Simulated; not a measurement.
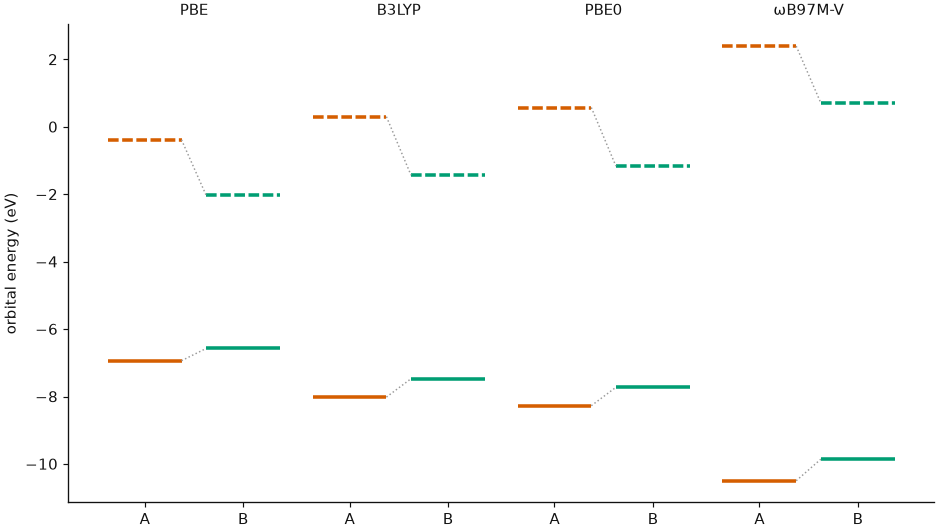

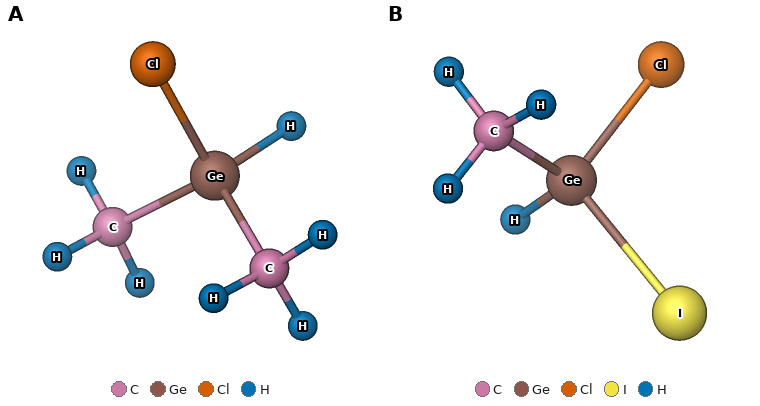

One change: A, C₂H₇ClGe (SMILES [CH3][GeH]([CH3])[Cl]), becomes B, CH₄ClGeI (SMILES [CH3][Ge@@H]([Cl])[I]). CH₃ on Ge is replaced by I. HOMO (solid) and LUMO (dashed) computed in def2-TZVPP at PBE0-D4/def2-TZVP geometries, both minima by their frequencies, gas phase. Empty levels above zero depend strongly on the basis.

Question: What does the change do to HOMO and LUMO?

Answer: PBE: the HOMO rises by 0.36 eV, the LUMO falls by 1.64 eV, and the separation goes from 6.55 to 4.55 eV. B3LYP: the HOMO rises by 0.54 eV, the LUMO falls by 1.74 eV, and the separation goes from 8.32 to 6.04 eV. PBE0: the HOMO rises by 0.55 eV, the LUMO falls by 1.74 eV, and the separation goes from 8.85 to 6.56 eV. ωB97M-V: the HOMO rises by 0.64 eV, the LUMO falls by 1.69 eV, and the separation goes from 12.89 to 10.57 eV.

Question: Do the functionals agree on the effect?

Answer: They agree on the direction for both levels; the HOMO shift lies between 0.36 and 0.64 eV and the LUMO shift between −1.74 and −1.64 eV, while the separations themselves differ by up to 6.3 eV between functionals.

Caveats: core potentials past krypton; spin-orbit coupling is left out, and with I it can shift these values.
